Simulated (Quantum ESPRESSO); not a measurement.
## Strain and the band edges of BaCaS2 (invented, CuAu-ordered zincblende type)

Aim: how do the band edges of BaCaS2 (invented, CuAu-ordered zincblende type) move and split under small strains? The cell was relaxed beforehand at this level; its volume lies 7.2 % under that of the starting entry.

Program: Quantum ESPRESSO 7.5. Level of theory: DFT PBE, scalar-relativistic, plane waves, SG15 norm-conserving pseudopotentials. Results are calculated unless marked as measured.

### Step 1. Starting point

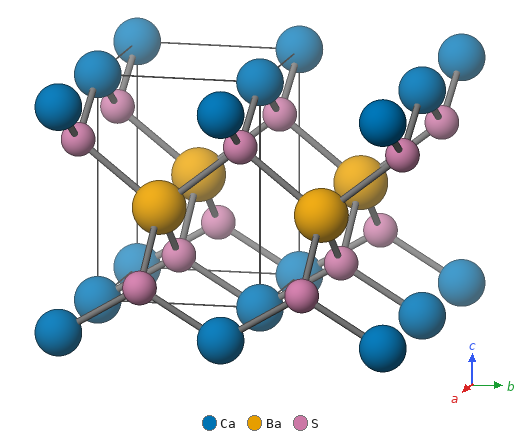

Start, viewed slightly off an axis; calcium blue, barium orange, sulfur pink. 2×2×1 cells are drawn. Some periodic images of atoms are drawn too.

### Step 2. Ground state

The self-consistent density of the unstrained cell, on which its band runs build.

File scf.in:

```
&CONTROL
  calculation = 'scf'
  prefix      = 'x'
  outdir      = './tmp'
  pseudo_dir  = './pseudo'
  tprnfor     = .true.
  tstress     = .true.
/
&SYSTEM
  ibrav       = 0
  nat         = 4
  ntyp        = 3
  ecutwfc     = 60.0
  occupations = 'fixed'
  nbnd        = 18
/
&ELECTRONS
  conv_thr         = 1.0d-12
  mixing_beta      = 0.7
  electron_maxstep = 100
/
ATOMIC_SPECIES
 Ca     40.0780  Ca.upf
 Ba    137.3270  Ba.upf
 S      32.0600  S.upf
CELL_PARAMETERS angstrom
     4.745840652    0.000000000    0.000000000
     0.000000000    4.745840652    0.000000000
     0.000000000    0.000000000    6.547623763
ATOMIC_POSITIONS crystal
 Ca     0.000000000   0.000000000   0.000000000
 Ba     0.500000000   0.500000000   0.500000000
 S      0.000000000   0.500000000   0.215389768
 S      0.500000000   0.000000000   0.784610232
K_POINTS automatic
 6 6 4 0 0 0
```

Launch:

```sh
$ OMP_NUM_THREADS=1 mpirun -n 4 pw.x -nk 4 -in scf.in > scf.out
```

The log of the run:

```text
Program PWSCF v.7.5

     This program is part of the open-source Quantum ESPRESSO suite
     for quantum simulation of materials; please cite
         "P. Giannozzi et al., J. Phys.:Condens. Matter 21 395502 (2009);
         "P. Giannozzi et al., J. Phys.:Condens. Matter 29 465901 (2017);
         "P. Giannozzi et al., J. Chem. Phys. 152 154105 (2020);
     in publications or presentations arising from this work. More details at

     Message from routine setup:
[...]
Total force =     0.000010     Total SCF correction =     0.000000

     Computing stress (Cartesian axis) and pressure

          total   stress  (Ry/bohr**3)                   (kbar)     P=       -0.05
  -0.00000030   0.00000000   0.00000000           -0.04        0.00        0.00
   0.00000000  -0.00000030   0.00000000            0.00       -0.04        0.00
   0.00000000   0.00000000  -0.00000047            0.00        0.00       -0.07

     Writing all to output data dir ./tmp/x.save/ :
     XML data file, charge density, pseudopotentials, collected wavefunctions

   JOB DONE.
[key lines of the parts left out:]
!    total energy              =    -166.66817870 Ry
convergence has been achieved in  14 iterations
```

Elapsed: 29 s, on 4 MPI ranks of Intel Xeon Platinum 8375C at 2.90GHz (Ice Lake), shared host; peak memory 0.13 GiB.

Numbers from this step:

| Item | Value |
| --- | --- |
| free energy | -2267.6361 eV |
| energy per atom | -566.9090 eV |
| volume per atom | 36.87 Å³ |
| pressure | -0.005 GPa |
| gap on the ground-state mesh | 2.469 eV |

At this level the gap is 2.47 eV on the k-mesh of the self-consistent run, which can miss the band edges.

### Step 3. Curvature at the band edges

Central differences along 13 directions give the curvature at each extremum. Two step lengths are used, which the caption names.

File bands.in:

```
&CONTROL
  verbosity = 'high'
  calculation = 'bands'
  prefix      = 'x'
  outdir      = './tmp'
  pseudo_dir  = './pseudo'
/
&SYSTEM
  nbnd = 26
  ibrav       = 0
  nat         = 4
  ntyp        = 3
  ecutwfc     = 60.0
  occupations = 'fixed'
/
&ELECTRONS
  diago_full_acc = .true.
  diago_thr_init = 1.0d-9
  conv_thr         = 1.0d-12
  mixing_beta      = 0.7
  electron_maxstep = 100
/
ATOMIC_SPECIES
 Ca     40.0780  Ca.upf
 Ba    137.3270  Ba.upf
 S      32.0600  S.upf
CELL_PARAMETERS angstrom
     4.745840652    0.000000000    0.000000000
     0.000000000    4.745840652    0.000000000
     0.000000000    0.000000000    6.547623763
ATOMIC_POSITIONS crystal
 Ca     0.000000000   0.000000000   0.000000000
 Ba     0.500000000   0.500000000   0.500000000
 S      0.000000000   0.500000000   0.215389768
 S      0.500000000   0.000000000   0.784610232
K_POINTS crystal
 265
   0.000000000  0.000000000  0.000000000 1
   0.006042592  0.000000000  0.000000000 1
   0.000000000  0.006042592  0.000000000 1
   0.000000000  0.000000000  0.008336693 1
   0.004272758  0.004272758  0.000000000 1
   0.004272758 -0.004272758  0.000000000 1
   0.004272758  0.000000000  0.005894933 1
   0.004272758  0.000000000 -0.005894933 1
      [... 257 more points cut here ...]
```

Launch:

```sh
$ OMP_NUM_THREADS=1 mpirun -n 4 pw.x -nk 4 -in bands.in > bands.out
```

The log of the run:

```text
[banner, memory and clock lines left out]
Program PWSCF v.7.5

     Atomic positions and unit cell read from directory:
     ./tmp/x.save/

     Message from routine setup:
     using ibrav=0 with symmetry is DISCOURAGED, use correct ibrav instead

     G-vector sticks info

     bravais-lattice index     =            0
     lattice parameter (alat)  =       8.9683  a.u.
     unit-cell volume          =     995.1914 (a.u.)^3
     number of atoms/cell      =            4
     number of atomic types    =            3
     number of electrons       =        32.00
[...]
k = 0.0060 0.0000 0.0000 (  7763 PWs)   bands (ev):

[...]
10.1561  10.1735

          k = 0.0000 0.0060 0.0000 (  7763 PWs)   bands (ev):

[...]
10.1561  10.1738

          k = 0.0000 0.0000 0.0060 (  7763 PWs)   bands (ev):

[...]
10.1565  10.1735

     [... levels at further points cut ...]
          k = 0.0349-0.0349-0.3973 (  7816 PWs)   bands (ev):

[...]
-6.8038  -6.3175   1.9125   2.1484   2.3982   2.4107   2.8854   2.8882
     6.9036   7.1934   7.3281   8.5173   8.6745   9.0129   9.5355   9.7941
     9.8510  10.1430

     XML data file, pseudopotentials, collected wavefunctions
```

Wall time 4.5 min (4 MPI ranks); peak memory 0.09 GiB; 18 min of CPU time.

Numbers from this step:

```yaml
gap: 2.469 eV
least_direct_gap_at_the_extrema: 3.014 eV
```

Principal masses from central differences at 0.008 and 0.03 1/Å; none where several bands meet, where no mass tensor could be fitted or where the gap at the point is too small for a parabola; 0.04 and 0.08 1/Å away from Γ, extrapolated to zero step, since the plane-wave count jumps with k. Band extrema:

```
      band          point      k1   k2   k3  valleys in the zone  degeneracy  E - E_VBM (eV)  direct gap there (eV)  m1 (m_e)  m2 (m_e)  m3 (m_e)  DOS mass of one valley (m_e)  conductivity mass (m_e)  non-parabolicity (1/eV)
conduction              Γ       0    0    0                    1           1           2.469                  3.014     0.391     0.391     0.402                         0.395                    0.395                        -
conduction              A     0.5  0.5  0.5                    1           2           3.224                  3.705         -         -         -                             -                        -                        -
conduction  (0.31,-0.5,0)  0.3131  0.5    0                    4           1           3.245                  3.348     0.949      1.59      3.44                          1.73                     1.52                        -
   valence              M     0.5  0.5    0                    1           1               0                  3.331     0.888      2.17      2.17                          1.61                     1.46                        -
   valence              Z       0    0  0.5                    1           2         -0.5218                  4.061         -         -         -                             -                        -                        -
```

The refined gap is 2.469 eV, within a few meV of the value on the ground-state mesh. Spin–orbit coupling is left out, and with these heavy atoms it can move the edges and change the masses.

### Step 4. Ground state of the strained cell: uniform, +1 %

Uniform scaling of the cell gives the volume potentials and the stiffness against it.

The cell differs from the one that the last finished run ended in (a 4.746 → 4.793 Å, b 4.746 → 4.793 Å, c 6.548 → 6.613 Å).

File relax.in:

```
&CONTROL
  calculation   = 'relax'
  prefix        = 'x'
  outdir        = './tmp'
  pseudo_dir    = './pseudo'
  tprnfor       = .true.
  tstress       = .true.
  forc_conv_thr = 1.5d-04
  etot_conv_thr = 1.0d-06
  nstep         = 40
/
&SYSTEM
  ibrav       = 0
  nat         = 4
  ntyp        = 3
  ecutwfc     = 60.0
  occupations = 'fixed'
  nbnd        = 18
/
&ELECTRONS
  conv_thr         = 1.0d-10
  mixing_beta      = 0.7
  electron_maxstep = 100
/
&IONS
/
ATOMIC_SPECIES
 Ca     40.0780  Ca.upf
 Ba    137.3270  Ba.upf
 S      32.0600  S.upf
CELL_PARAMETERS angstrom
     4.793299059    0.000000000    0.000000000
     0.000000000    4.793299059    0.000000000
     0.000000000    0.000000000    6.613100001
ATOMIC_POSITIONS crystal
 Ca     0.000000000   0.000000000   0.000000000
 Ba     0.500000000   0.500000000   0.500000000
 S      0.000000000   0.500000000   0.215389768
 S      0.500000000   0.000000000   0.784610232
K_POINTS automatic
 4 4 4 0 0 0
```

Launch:

```sh
$ OMP_NUM_THREADS=1 mpirun -n 4 pw.x -nk 4 -in relax.in > relax.out
```

The log of the run:

```text
[banner, memory and clock lines left out]
Program PWSCF v.7.5

     Message from routine setup:
     using ibrav=0 with symmetry is DISCOURAGED, use correct ibrav instead

     G-vector sticks info

     bravais-lattice index     =            0
     lattice parameter (alat)  =       9.0580  a.u.
     unit-cell volume          =    1025.3467 (a.u.)^3
     number of atoms/cell      =            4
     number of atomic types    =            3
     number of electrons       =        32.00
[...]
bfgs converged in   6 scf cycles and   5 bfgs steps
     (criteria: energy <  1.0E-06 Ry, force <  1.5E-04 Ry/Bohr)

     End of BFGS Geometry Optimization

     Final energy             =    -166.6672297618 Ry

     File ./tmp/x.bfgs deleted, as requested
Begin final coordinates

ATOMIC_POSITIONS (crystal)
[...]
S                0.0000000000        0.5000000000        0.2160933099
S                0.5000000000        0.0000000000        0.7839066901
End final coordinates

     XML data file, charge density, pseudopotentials, collected wavefunctions
[key lines of the parts left out:]
!    total energy              =    -166.66722976 Ry
convergence has been achieved in   9 iterations
```

It took 57 s on 4 MPI ranks; peak memory 0.15 GiB; 3.8 min of CPU time.

Hardly anything moved in the relaxation; the energy changed by under 0.2 meV an atom.

A gap read on the k-mesh alone can miss the band edges.

### Step 5. Strained cell: uniform, +1 %

The levels at the band extrema in this cell.

File bands.in:

```
&CONTROL
  verbosity = 'high'
  calculation   = 'bands'
  prefix        = 'x'
  outdir        = './tmp'
  pseudo_dir    = './pseudo'
/
&SYSTEM
  nbnd = 23
  ibrav       = 0
  nat         = 4
  ntyp        = 3
  ecutwfc     = 60.0
  occupations = 'fixed'
/
&ELECTRONS
  diago_full_acc = .true.
  diago_thr_init = 1.0d-9
  conv_thr         = 1.0d-10
  mixing_beta      = 0.7
  electron_maxstep = 100
/
ATOMIC_SPECIES
 Ca     40.0780  Ca.upf
 Ba    137.3270  Ba.upf
 S      32.0600  S.upf
CELL_PARAMETERS angstrom
     4.793299059    0.000000000    0.000000000
     0.000000000    4.793299059    0.000000000
     0.000000000    0.000000000    6.613100001
ATOMIC_POSITIONS crystal
 Ca     0.000000000   0.000000000   0.000000000
 Ba     0.500000000   0.500000000   0.500000000
 S      0.000000000   0.500000000   0.216093310
 S      0.500000000   0.000000000   0.783906690
K_POINTS crystal
 2
   0.000000000  0.000000000  0.000000000 1
   0.500000000  0.500000000  0.000000000 1
```

Launch:

```sh
$ OMP_NUM_THREADS=1 mpirun -n 4 pw.x -nk 4 -in bands.in > bands.out
```

The log of the run:

```text
[banner, memory and clock lines left out]
Program PWSCF v.7.5

     Atomic positions and unit cell read from directory:
     ./tmp/x.save/

     Message from routine setup:
     using ibrav=0 with symmetry is DISCOURAGED, use correct ibrav instead

     Message from routine divide_et_impera:
     suboptimal parallelization: some nodes have no k-points

     G-vector sticks info

     bravais-lattice index     =            0
     lattice parameter (alat)  =       9.0580  a.u.
     unit-cell volume          =    1025.3467 (a.u.)^3
     number of atoms/cell      =            4
[...]
ethr =  1.00E-09,  avg # of iterations =110.0

     End of band structure calculation

          k = 0.0000 0.0000 0.0000 (  8015 PWs)   bands (ev):

   -36.4827 -23.1044 -17.5482 -17.4657 -17.4657  -8.7404  -8.3542  -8.3542
    -7.1779  -6.4464   1.6771   2.2685   2.2685   2.3480   2.6616   2.6616
     5.6151   6.2914   7.6493   7.9843   8.2015   9.0175   9.0175

          k = 0.5000 0.5000 0.0000 (  8040 PWs)   bands (ev):

   -36.4820 -23.0895 -17.5416 -17.4838 -17.4838  -8.7956  -8.7956  -8.3528
    -6.5514  -6.5514   1.3599   1.7666   2.3195   2.6570   2.6570   3.1729
     6.5070   6.5070   6.8687   8.3510   8.5473   8.8727   8.9976

     XML data file, pseudopotentials, collected wavefunctions
```

Run time: 4.3 s. Hardware: 4 MPI ranks; peak memory 0.15 GiB.

From the highest filled level of the list; bands 1 to 16 are filled. Levels at the listed points:

```
 k1   k2  k3  band 14 (eV)  band 15 (eV)  band 16 (eV)  band 17 (eV)  band 18 (eV)  band 19 (eV)
  0    0   0       -0.8249       -0.5113       -0.5113         2.442         3.119         4.476
0.5  0.5   0       -0.5159       -0.5159             0         3.334         3.334         3.696
```

### Step 6. Ground state of the strained cell: uniform, -1 %

The same strain reversed: the difference of the two runs gives the linear term.

The cell differs from the one that the last finished run ended in (a 4.793 → 4.698 Å, b 4.793 → 4.698 Å, c 6.613 → 6.482 Å).

Edit relax.in of step 4 so:

```diff
@@ -31,5 +31,5 @@
 CELL_PARAMETERS angstrom
-     4.793299059    0.000000000    0.000000000
-     0.000000000    4.793299059    0.000000000
-     0.000000000    0.000000000    6.613100001
+     4.698382245    0.000000000    0.000000000
+     0.000000000    4.698382245    0.000000000
+     0.000000000    0.000000000    6.482147525
 ATOMIC_POSITIONS crystal
```

Launch:

```sh
$ OMP_NUM_THREADS=1 mpirun -n 4 pw.x -nk 4 -in relax.in > relax.out
```

The log of the run:

```text
[banner, memory and clock lines left out]
Program PWSCF v.7.5

     Message from routine setup:
     using ibrav=0 with symmetry is DISCOURAGED, use correct ibrav instead

     G-vector sticks info

     bravais-lattice index     =            0
     lattice parameter (alat)  =       8.8787  a.u.
     unit-cell volume          =     965.6332 (a.u.)^3
     number of atoms/cell      =            4
     number of atomic types    =            3
     number of electrons       =        32.00
[...]
bfgs converged in   6 scf cycles and   5 bfgs steps
     (criteria: energy <  1.0E-06 Ry, force <  1.5E-04 Ry/Bohr)

     End of BFGS Geometry Optimization

     Final energy             =    -166.6671127994 Ry

     File ./tmp/x.bfgs deleted, as requested
Begin final coordinates

ATOMIC_POSITIONS (crystal)
[...]
S                0.0000000000        0.5000000000        0.2147383789
S                0.5000000000        0.0000000000        0.7852616211
End final coordinates

     XML data file, charge density, pseudopotentials, collected wavefunctions
[key lines of the parts left out:]
!    total energy              =    -166.66711280 Ry
convergence has been achieved in   9 iterations
```

Wall time 54 s (4 MPI ranks); peak memory 0.15 GiB; 3.6 min of CPU time.

No atom moved by 0.005 Å in the relaxation.

### Step 7. Strained cell: uniform, -1 %

Edit bands.in of step 5 so:

```diff
@@ -27,5 +27,5 @@
 CELL_PARAMETERS angstrom
-     4.793299059    0.000000000    0.000000000
-     0.000000000    4.793299059    0.000000000
-     0.000000000    0.000000000    6.613100001
+     4.698382245    0.000000000    0.000000000
+     0.000000000    4.698382245    0.000000000
+     0.000000000    0.000000000    6.482147525
 ATOMIC_POSITIONS crystal
@@ -33,4 +33,4 @@
  Ba     0.500000000   0.500000000   0.500000000
- S      0.000000000   0.500000000   0.216093310
- S      0.500000000   0.000000000   0.783906690
+ S      0.000000000   0.500000000   0.214738379
+ S      0.500000000   0.000000000   0.785261621
 K_POINTS crystal
```

Launch:

```sh
$ OMP_NUM_THREADS=1 mpirun -n 4 pw.x -nk 4 -in bands.in > bands.out
```

The log of the run:

```text
[banner, memory and clock lines left out]
Program PWSCF v.7.5

     Atomic positions and unit cell read from directory:
     ./tmp/x.save/

     Message from routine setup:
     using ibrav=0 with symmetry is DISCOURAGED, use correct ibrav instead

     Message from routine divide_et_impera:
     suboptimal parallelization: some nodes have no k-points

     G-vector sticks info

     bravais-lattice index     =            0
     lattice parameter (alat)  =       8.8787  a.u.
     unit-cell volume          =     965.6332 (a.u.)^3
     number of atoms/cell      =            4
[...]
ethr =  1.00E-09,  avg # of iterations =104.0

     End of band structure calculation

          k = 0.0000 0.0000 0.0000 (  7571 PWs)   bands (ev):

   -35.7849 -22.4946 -16.8764 -16.7905 -16.7905  -8.2926  -7.7691  -7.7691
    -6.8337  -5.9187   2.0067   2.6366   2.6366   2.7108   3.0817   3.0817
     6.1553   6.7359   8.1739   8.5246   8.8073   9.6631   9.6631

          k = 0.5000 0.5000 0.0000 (  7584 PWs)   bands (ev):

   -35.7839 -22.4744 -16.8669 -16.8160 -16.8160  -8.3388  -8.3388  -7.7852
    -6.0521  -6.0521   1.6866   2.0818   2.7143   3.0746   3.0746   3.6632
     6.9881   6.9881   7.3327   8.9699   9.1335   9.5323   9.6340

     XML data file, pseudopotentials, collected wavefunctions
```

Wall time 4.2 s (4 MPI ranks); peak memory 0.15 GiB.

From the highest filled level of the list; bands 1 to 16 are filled. Levels at the listed points:

```
 k1   k2  k3  band 14 (eV)  band 15 (eV)  band 16 (eV)  band 17 (eV)  band 18 (eV)  band 19 (eV)
  0    0   0       -0.9524       -0.5816       -0.5816         2.492         3.073         4.511
0.5  0.5   0       -0.5886       -0.5886             0         3.325         3.325          3.67
```

### Step 8. Ground state of the strained cell: along x, +1 %

A stretch along x gives the potentials and stresses for that axis.

The cell differs from the one that the last finished run ended in (a 4.698 → 4.793 Å, b 4.698 → 4.746 Å, c 6.482 → 6.548 Å).

Edit relax.in of step 6 so:

```diff
@@ -31,5 +31,5 @@
 CELL_PARAMETERS angstrom
-     4.698382245    0.000000000    0.000000000
-     0.000000000    4.698382245    0.000000000
-     0.000000000    0.000000000    6.482147525
+     4.793299059    0.000000000    0.000000000
+     0.000000000    4.745840652    0.000000000
+     0.000000000    0.000000000    6.547623763
 ATOMIC_POSITIONS crystal
```

Launch:

```sh
$ OMP_NUM_THREADS=1 mpirun -n 4 pw.x -nk 4 -in relax.in > relax.out
```

The log of the run:

```text
[banner, memory and clock lines left out]
Program PWSCF v.7.5

     Message from routine setup:
     using ibrav=0 with symmetry is DISCOURAGED, use correct ibrav instead

     G-vector sticks info

     bravais-lattice index     =            0
     lattice parameter (alat)  =       9.0580  a.u.
     unit-cell volume          =    1005.1433 (a.u.)^3
     number of atoms/cell      =            4
     number of atomic types    =            3
     number of electrons       =        32.00
[...]
bfgs converged in   6 scf cycles and   5 bfgs steps
     (criteria: energy <  1.0E-06 Ry, force <  1.5E-04 Ry/Bohr)

     End of BFGS Geometry Optimization

     Final energy             =    -166.6680264393 Ry

     File ./tmp/x.bfgs deleted, as requested
Begin final coordinates

ATOMIC_POSITIONS (crystal)
[...]
S                0.0000000000        0.5000000000        0.2164167365
S                0.5000000000        0.0000000000        0.7856181964
End final coordinates

     XML data file, charge density, pseudopotentials, collected wavefunctions
[key lines of the parts left out:]
!    total energy              =    -166.66802644 Ry
convergence has been achieved in   8 iterations
```

Wall time 94 s (4 MPI ranks); peak memory 0.15 GiB.

The steps of the relaxation:

```
step  energy less that of the first step (eV)  largest force (eV/Å)
   1                                   0.0000                0.0520
   2                                  -0.0002                0.0446
   3                                  -0.0003                0.0364
   4                                  -0.0005                0.0242
   5                                  -0.0006                0.0060
   6                                  -0.0006                0.0010
```

First to last step the energy falls by 0.001 eV; the largest move, 0.008 Å, is that of Ba2.

[end of part 1 of 3]

[Launcher and loader lines and one remark on files are left out of these logs.]

[Logs are printed without paths, hosts, clocks, repeated set-up lines and the standing remarks that a program may print on its own settings, such as how far it seeks lower states.]

[Hosts, paths, dates, database ids (printed as entryN), source tags and the programs' standing remarks are cut or masked in the printed files.]
